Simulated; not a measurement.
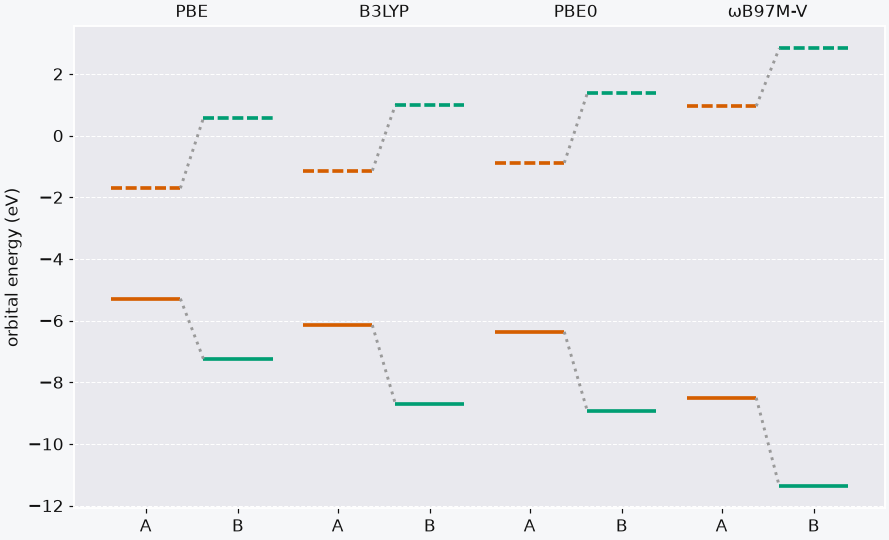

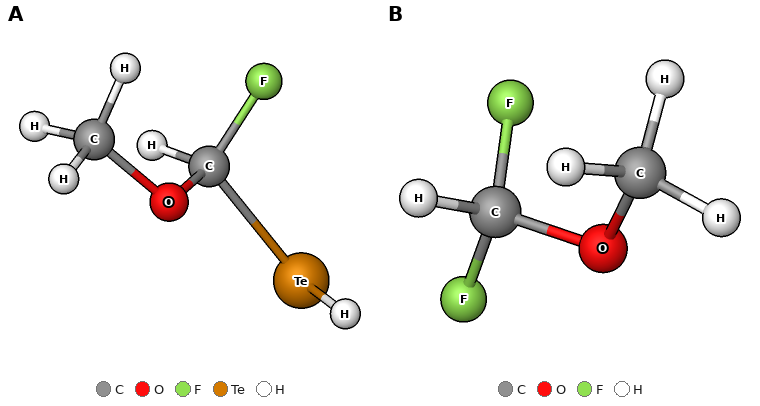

One change: A, C₂H₅FOTe (SMILES CO[C@@H](F)[TeH]), becomes B, C₂H₄F₂O (SMILES COC(F)F). TeH on C is replaced by F. HOMO (solid) and LUMO (dashed) computed in def2-TZVPP at PBE0-D4/def2-TZVP geometries, both minima by their frequencies, gas phase. Empty levels above zero depend strongly on the basis.

Q: What does the change do to HOMO and LUMO?

A: PBE: the HOMO falls by 1.95 eV, the LUMO rises by 2.28 eV, and the separation goes from 3.58 to 7.81 eV. B3LYP: the HOMO falls by 2.55 eV, the LUMO rises by 2.13 eV, and the separation goes from 5.01 to 9.68 eV. PBE0: the HOMO falls by 2.57 eV, the LUMO rises by 2.25 eV, and the separation goes from 5.48 to 10.30 eV. ωB97M-V: the HOMO falls by 2.86 eV, the LUMO rises by 1.88 eV, and the separation goes from 9.46 to 14.20 eV.

Q: Do the functionals agree on the effect?

A: They agree on the direction for both levels; the HOMO shift lies between −2.86 and −1.95 eV and the LUMO shift between 1.88 and 2.28 eV, while the separations themselves differ by up to 6.4 eV between functionals.

Note: core potentials past krypton; spin-orbit coupling is left out, and with Te it can shift these values; one conformer of each flexible molecule.
